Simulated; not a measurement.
# Residual resistivity of an alloy: Al(111) with 4 layers of random Al-Zn, 2x2

Wanted: resistance against the alloy's length, first Al(111) with 4 layers of random Al-Zn, 2x2.

Main program and level: unnamed code; plane-wave DFT, PBE, PAW files; ballistic transport by layer matching (Landauer), zero bias; PAW set soft_1.

## Step 1: Set-up

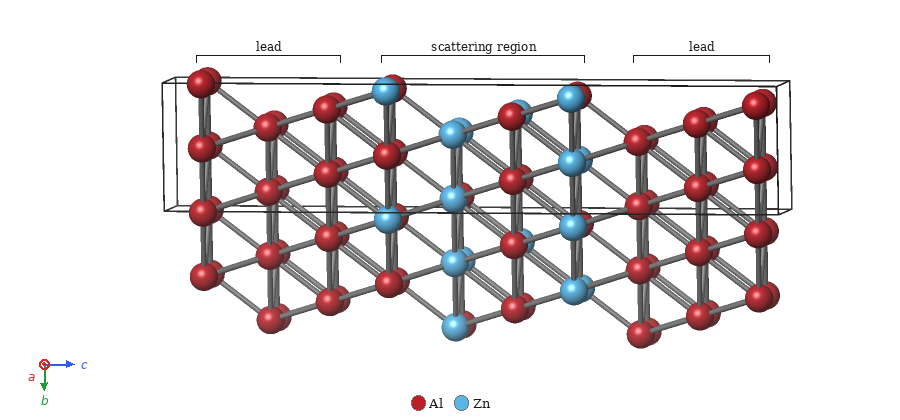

The starting structure, seen from the side, with the c axis across the page (aluminium red, zinc blue). 1×2×1 cells are drawn.

The cell holds 40 atoms: 32 Al and 8 Zn. Cell: a = 5.725 Å, b = 5.725 Å, c = 23.429 Å, α = 93.5°, β = 86.5°, γ = 120.0°. It derives from Al. Regions: lead, 24 atoms (24 Al); scattering region, 16 atoms (8 Zn and 8 Al). The structure is stacked along c, and the current runs across the ab planes.

## Step 2: With 4 alloy layers

In 4 layers a share of 0.5 of the sites is given to Zn at random. The layers about the cell's end stay perfect and serve as the lead. Disorder leaves little or no symmetry, which makes such runs dear. Energies from -0.05 to 0.05 eV in steps of 0.05 eV are too few for the program's thermal sum, so it prints no conductance; for a metal the transmission near the Fermi level serves, at a fraction of the cost.

The input, input.yaml:

```yaml
crystal:
  lattice:
    - [5.7246940741, 0.0, 0.0]
    - [-2.862347037, 4.957730497, 0.0]
    - [1.4311735185, -0.8262884162, 23.3709656917]
  atoms:
    - { symbol: Al, position: [0.9916666667, 0.0083333333, 0.05] }
    - { symbol: Al, position: [0.9916666667, 0.5083333333, 0.05] }
    - { symbol: Al, position: [0.4916666667, 0.0083333333, 0.05] }
    - { symbol: Al, position: [0.4916666667, 0.5083333333, 0.05] }
    - { symbol: Al, position: [0.1416666667, 0.3583333333, 0.15] }
    - { symbol: Al, position: [0.1416666667, 0.8583333333, 0.15] }
    - { symbol: Al, position: [0.6416666667, 0.3583333333, 0.15] }
    - { symbol: Al, position: [0.6416666667, 0.8583333333, 0.15] }
    - { symbol: Al, position: [0.2916666667, 0.2083333333, 0.25] }
    - { symbol: Al, position: [0.2916666667, 0.7083333333, 0.25] }
    - { symbol: Al, position: [0.7916666667, 0.2083333333, 0.25] }
    - { symbol: Al, position: [0.7916666667, 0.7083333333, 0.25] }
    - { symbol: Zn, position: [0.9416666667, 0.0583333333, 0.35] }
    - { symbol: Al, position: [0.9416666667, 0.5583333333, 0.35] }
    - { symbol: Al, position: [0.4416666667, 0.0583333333, 0.35] }
    - { symbol: Al, position: [0.4416666667, 0.5583333333, 0.35] }
    - { symbol: Zn, position: [0.0916666667, 0.4083333333, 0.45] }
    - { symbol: Al, position: [0.0916666667, 0.9083333333, 0.45] }
    - { symbol: Zn, position: [0.5916666667, 0.4083333333, 0.45] }
    - { symbol: Zn, position: [0.5916666667, 0.9083333333, 0.45] }
    - { symbol: Zn, position: [0.2416666667, 0.2583333333, 0.55] }
    - { symbol: Al, position: [0.2416666667, 0.7583333333, 0.55] }
    - { symbol: Al, position: [0.7416666667, 0.2583333333, 0.55] }
    - { symbol: Al, position: [0.7416666667, 0.7583333333, 0.55] }
    - { symbol: Zn, position: [0.8916666667, 0.1083333333, 0.65] }
    - { symbol: Zn, position: [0.8916666667, 0.6083333333, 0.65] }
    - { symbol: Al, position: [0.3916666667, 0.1083333333, 0.65] }
    - { symbol: Zn, position: [0.3916666667, 0.6083333333, 0.65] }
    - { symbol: Al, position: [0.0416666667, 0.4583333333, 0.75] }
    - { symbol: Al, position: [0.0416666667, 0.9583333333, 0.75] }
    - { symbol: Al, position: [0.5416666667, 0.4583333333, 0.75] }
    - { symbol: Al, position: [0.5416666667, 0.9583333333, 0.75] }
    - { symbol: Al, position: [0.1916666667, 0.3083333333, 0.85] }
    - { symbol: Al, position: [0.1916666667, 0.8083333333, 0.85] }
    - { symbol: Al, position: [0.6916666667, 0.3083333333, 0.85] }
    - { symbol: Al, position: [0.6916666667, 0.8083333333, 0.85] }
    - { symbol: Al, position: [0.8416666667, 0.1583333333, 0.95] }
    - { symbol: Al, position: [0.8416666667, 0.6583333333, 0.95] }
    - { symbol: Al, position: [0.3416666667, 0.1583333333, 0.95] }
    - { symbol: Al, position: [0.3416666667, 0.6583333333, 0.95] }
kpoints:
  mp_grid: { grid: [5, 5, 1] }
hamiltonian:
  xc: pbe
  pseudopotentials: { kind: paw, paw: { folder: soft_1 } }
scf:
  occupations: { method: fermi_dirac, width: 0.1 }
output:
  transmission:
    leads: [[0, 4]]
    kmesh: [10, 10]
    e_range: [-0.05, 0.05]
    de: 0.05
  write_potential: true
  write_density: true
  volumetric_format: npy
```

On the command line:

```bash
dft run input.yaml --threads 4 --pin off --max-ram 15360MiB --backend cpu --events-out ev --progress --plain --runs-dir out
```

Numbers of over 12 decimals in the logs are rounded to 6 here.

Log:

```text
Engine: dft, x86_64-unknown-linux-gnu
Pseudopotentials: kind: paw
Pseudopotential: Al, paw, valence charge 3, recommended cutoff 420 eV (normal), soft_1/Al.paw
Pseudopotential: Zn, paw, valence charge 12, recommended cutoff 420 eV (normal), soft_1/Zn.paw
Functional definition: PBE
  parameter kappa = 0.804
  parameter beta = 0.066725
  exchange = pbe_x(kappa = kappa, mu = beta*pi^2/3)
  correlation = pbe_c(beta = beta)
Crystal: 40 atoms, lattice volume = 663.303 Å³
Basis set: ecut = 420 eV, 13043 PW (Γ)
Bands: 136, of which v1, the nominal top of the filled ones, is band 96 counted from 1 (95 counted from 0)
Symmetry: 1 space group operations
Space group: P1 (ITA 1), of the structure as read, at distance tolerance 8.7e-5 Å
k-points: 13 of 25 (time reversal used)
Non-local potential: Al, projectors of the file, l = 0: 2, l = 1: 2, l = 2: 1
Non-local potential: Zn, projectors of the file, l = 0: 2, l = 1: 2, l = 2: 3, l = 3: 1
PAW form: soft (Blöchl's): semilocal exchange-correlation on the pseudo side does not see the compensation charge
PAW one-centre angular grid: Al, 110 points (default); XC on 64 Gauss nodes
PAW one-centre angular grid: Zn, 590 points (default); XC on 64 Gauss nodes
Initial density: superposition of atomic densities (chi_scale 0.1, normalization cell, long waves kept (reshape's long-wave potential 0.67 eV rms))
Initial wavefunctions: pseudopotential atomic-orbital guess
Functional: x = pbe(κ = 0.804, μ = 0.219515), c = pbe(β = 0.066725)
SCF iter   1: F=—  HF=-43769.328880 eV  |F-HF|=—  |Δ(HF+E_count)|=         —  Δρ=6.41e-2  dr2=8.08e2  ethr=3.10e-3  ⟨swp⟩=7.5  Hψ=9337  notcnv=0  defer=67
preconditioner: auto → Kerker (q_TF=auto, 2.219 Å⁻¹)  [metal: Δε(μ)=0.020 eV  Ē_g=6.661 eV  σ=0.100 eV  W_gap=0.05  n_scr=110 (ndim 8)  ℏωp=20.0 eV  f_vac=0.000  D(μ)=17.11/eV (n_scr^D=94)]
SCF iter   2: F=—  HF=-43757.319531 eV  |F-HF|=—  |Δ(HF+E_count)|=    1.20e1  Δρ=3.40e-2  dr2=2.11e2  ethr=3.10e-3  ⟨swp⟩=4.2  Hψ=3924  notcnv=0  defer=134
SCF iter   3: F=—  HF=-43754.202314 eV  |F-HF|=—  |Δ(HF+E_count)|=    3.12e0  Δρ=3.16e-2  dr2=3.24e1  ethr=3.10e-3  ⟨swp⟩=3.5  Hψ=3768  notcnv=0  defer=143
SCF iter   4: F=—  HF=-43751.915463 eV  |F-HF|=—  |Δ(HF+E_count)|=    2.29e0  Δρ=6.85e-3  dr2=2.69e-1  ethr=3.10e-3  ⟨swp⟩=3.9  Hψ=3846  notcnv=0  defer=136
SCF iter   5: F=—  HF=-43751.928705 eV  |F-HF|=—  |Δ(HF+E_count)|=   1.32e-2  Δρ=2.60e-3  dr2=8.82e-2  ethr=1.40e-4  ⟨swp⟩=3.5  Hψ=3620  notcnv=0  defer=129
SCF iter   6: F=—  HF=-43751.918417 eV  |F-HF|=—  |Δ(HF+E_count)|=   1.03e-2  Δρ=7.00e-4  dr2=5.38e-3  ethr=4.59e-5  ⟨swp⟩=2.4  Hψ=2167  notcnv=0  defer=129
SCF iter   7: F=—  HF=-43751.918873 eV  |F-HF|=—  |Δ(HF+E_count)|=   4.56e-4  Δρ=7.74e-4  dr2=2.33e-3  ethr=2.80e-6  ⟨swp⟩=2.0  Hψ=2774  notcnv=0  defer=129
SCF iter   8: F=—  HF=-43751.918105 eV  |F-HF|=—  |Δ(HF+E_count)|=   7.68e-4  Δρ=1.79e-4  dr2=2.33e-4  ethr=1.21e-6  ⟨swp⟩=2.0  Hψ=2298  notcnv=0  defer=129
SCF iter   9: F=—  HF=-43751.918100 eV  |F-HF|=—  |Δ(HF+E_count)|=   4.35e-6  Δρ=2.40e-5  dr2=4.24e-6  ethr=1.22e-7  ⟨swp⟩=2.5  Hψ=2870  notcnv=0  defer=129
SCF iter  10: F=—  HF=-43751.918130 eV  |F-HF|=—  |Δ(HF+E_count)|=   2.99e-5  Δρ=2.12e-5  dr2=2.24e-6  ethr=2.21e-9  ⟨swp⟩=2.0  Hψ=2920  notcnv=0  defer=129
SCF iter  11: F=—  HF=-43751.918130 eV  |F-HF|=—  |Δ(HF+E_count)|=   6.24e-7  Δρ=9.38e-6  dr2=5.51e-7  ethr=1.17e-9  ⟨swp⟩=2.0  Hψ=2423  notcnv=0  defer=129
SCF iter  12: F=-43751.918129 eV  HF=-43751.918129 eV  |F-HF|=5.16e-8  |Δ(HF+E_count)|=   1.14e-7  Δρ=2.90e-6  dr2=5.19e-8  ethr=5.21e-11  ⟨swp⟩=15.7  Hψ=9528  notcnv=0
SCF 1 converged in 12 iterations: F = -43751.918129 eV  dr2 = 5.19e-8
  greatest PAW one-centre occupation: 0.981 electrons in one spin orbital (limit 2), on the Zn atom at site 18 (counted from 0), in its partial waves of l = 2
transmission: 162 of 1560 steps passed
transmission: 315 of 1560 steps passed
[...]
transmission: 1560 of 1560 steps passed
SCF converged after 12 iterations
Free energy (F): -43751.918129 eV
Harris-Foulkes:  -43751.918129 eV  (|F-HF|=5.16e-8)
Internal energy: -43751.378472 eV  (E = F + TS)
E sigma→0 (E₀):  -43751.648301 eV
Entropy (-TS):   -0.539657 eV (-13.491 meV/atom)
Fermi energy:    8.306249 eV
--- Per-component energies (eV) ---
  E_band       = 518.497357
  E_kinetic    = 1885.494065
  E_local      = -41904.561247  (includes V_loc(G=0)·N_el)
  E_nonlocal   = 6853.362012
  E_hartree    = 19231.948759
  E_xc         = -1829.295692
  E_vxc        = -1336.286081  (∫ρ·V_xc dr)
  E_paw        = -30184.943427  (= ΣΔE_a)
  E_vpaw       = -3443.460160  (= ΣTr[D̂ρ^β])
  E_aug_tail   = -0.002154  (compensation charges beyond the density's cutoff)
  E_ewald      = 2196.619212
  E_smearing   = -0.539657  (= −TS)
  E_closure    = -0.000000  (closes the sum)
  Σ components = -43751.918129   (vs F -43751.918129, Δ=0.00e0)
--- Band table (eV; the first three rows and the last of 13) ---
  k-point 0: bands = [... 92 lower, 7.0331, 7.0756, 7.1176, 7.1444, 7.2226, 7.3610, 7.3670, 7.9195, ... 36 higher]
  k-point 1: bands = [... 92 lower, 7.2345, 7.4192, 7.4718, 7.5128, 7.6068, 7.6335, 7.8485, 8.2270, ... 36 higher]
  k-point 2: bands = [... 92 lower, 8.2719, 8.3732, 8.3775, 8.5216, 8.5446, 8.6773, 8.7012, 8.8102, ... 36 higher]
  k-point 12: bands = [... 92 lower, 7.9584, 8.1094, 8.2388, 8.3313, 8.4333, 8.4771, 8.5063, 8.6517, ... 36 higher]
--- Transmission ---
  basis      : 253 plane waves across, 30 finite elements along
  points     : 52, standing for a mesh of 10 x 10
  energies   : 3 from -0.050000 to 0.050000 eV about the Fermi level, 0.050000 eV apart; the leads are filled to 0.000000 eV, and channels, transmission and decay are at 0.000000 eV
  crystal 0  : Al4, at the sites [0, 4], period 2.3371 Å, over 14.02 Å; its Hamiltonian steps by up to 16.6 meV
    offset         : up to 0.0000 Å between an atom of the period and one for which it stands
    channels       : 5.410000e0 a spin
    conductance    : none, the energies end too early or step too widely for 300 K: set another output.transmission.e_range or a lower de, or, where they end at an eighth of basis.ecutwfc, a higher one
  junction   : crystal 0 to crystal 0, 0.70 to 21.73 Å
    transmission   : 3.927935e0 a spin
    conductance    : none, the energies end too early or step too widely for 300 K: set another output.transmission.e_range or a lower de, or, where they end at an eighth of basis.ecutwfc, a higher one
```

Run time: 3.3 min. Hardware: 4 threads of Intel Xeon Platinum 8559C (Emerald Rapids), shared host; peak memory 2.4 GiB.

The column dr2 measures how far the density is from self-consistency, as an energy; F and HF (Harris–Foulkes) agree once it is small.

This step gave:

```yaml
free_energy: -43751.9181 eV
energy_at_zero_smearing: -43751.6483 eV
fermi_energy: 8.306 eV
cell_area: 28.38 Å²
transmission_per_spin_nearest_the_fermi_level: 3.928
open_channels_per_spin_nearest_the_fermi_level: 5.41
step_of_the_lead_s_potential: 16.6 meV
```

Per spin. Transmission, zone mean against energy, zero at the Fermi level:

```
energy (eV)  transmission, zone mean
    -0.0500                     3.89
     0.0000                     3.93
     0.0500                     3.94
```

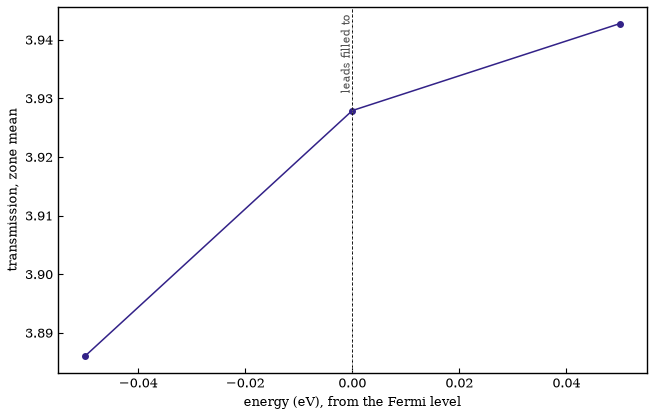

Transmission, zone mean against energy.

Per spin. Table of open channels, zone mean, lead by energy, zero at the Fermi level:

| energy (eV) | open channels, zone mean, lead |
| --- | --- |
| -0.0500 | 5.23 |
| 0.0000 | 5.41 |
| 0.0500 | 5.59 |

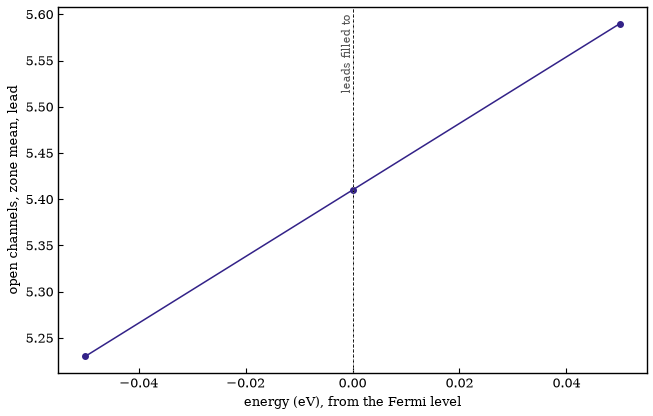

Open channels, zone mean, lead against energy.

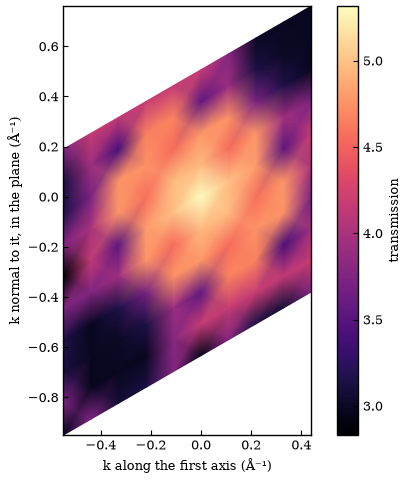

Transmission over k1 and k2. At 0.0000 eV from the Fermi level.

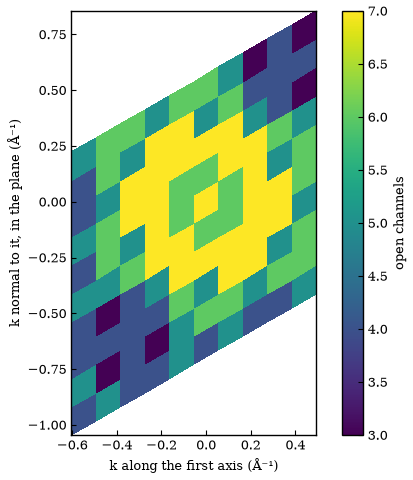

Open channels over k1 and k2. At 0.0000 eV from the Fermi level.

Over the solved energies the transmission per spin lies between 3.89 and 3.94, out of 5.41 channels of the lead on average (up to 5.59).

(Part 1 of 2 ends here.)

[Logs are printed without paths, hosts, clocks, repeated set-up lines and the standing remarks that a program may print on its own settings, such as how far it seeks lower states.]

[Hosts, paths, dates, database ids (printed as entryN), source tags and the programs' standing remarks are cut or masked in the printed files.]
